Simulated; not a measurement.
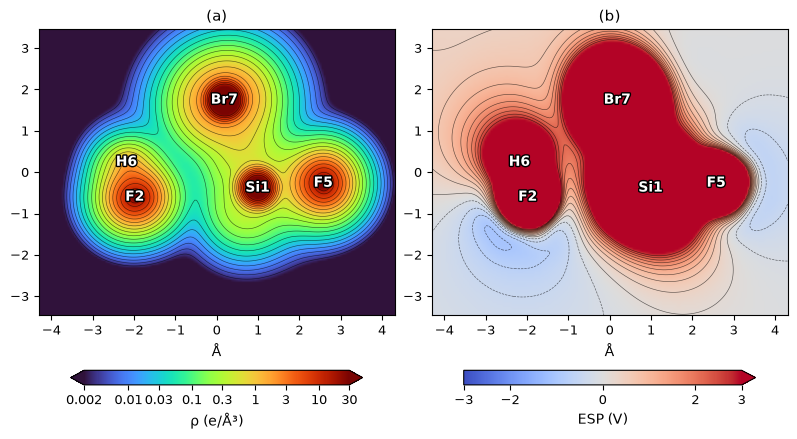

The picture shows: BrF3Si···HF. (a) electron density; (b) electrostatic potential on the plane of atoms F5, Si1 and Br7.

Not at a stationary point (largest force 1.4 eV/Å).

These are results of RKS PBE0-D4/def2-SVP, not measurements.

```xyz
7

Si   -0.7614    0.1377   -0.4609
F     1.5151   -1.0244    1.0677
F    -0.1918   -1.1301   -1.2257
F    -1.3371   -0.2404    0.9687
F    -1.9603    0.7340   -1.3278
H     1.9297   -0.2471    1.2897
Br    0.8059    1.7704   -0.3118
```

What do the fields say about this system?

Atoms in the plane: Si, F, H and Br. Si1···F2 (2.98 Å): the density falls to about 0.06 e/Å³ on the way. Si–F (1.60 Å): the density is about 1.1 e/Å³ at the midpoint. Si–Br (2.27 Å): ρ at the midpoint is about 0.73 e/Å³, with its minimum of 0.57 e/Å³ about 0.8 Å from Si. F–H (0.91 Å): the density is about 4.8 e/Å³ at the midpoint. Outside the dense part of the complex the potential is most negative (−1.0 V) near F2.

Time and hardware: the PBE0-D4/def2-SVP relaxation behind this (7 atoms in its input) took 29 s (wall time) on 2 threads of Arm Neoverse V1, with a peak memory of 0.27 GiB. The host was shared, and the program was a development build.
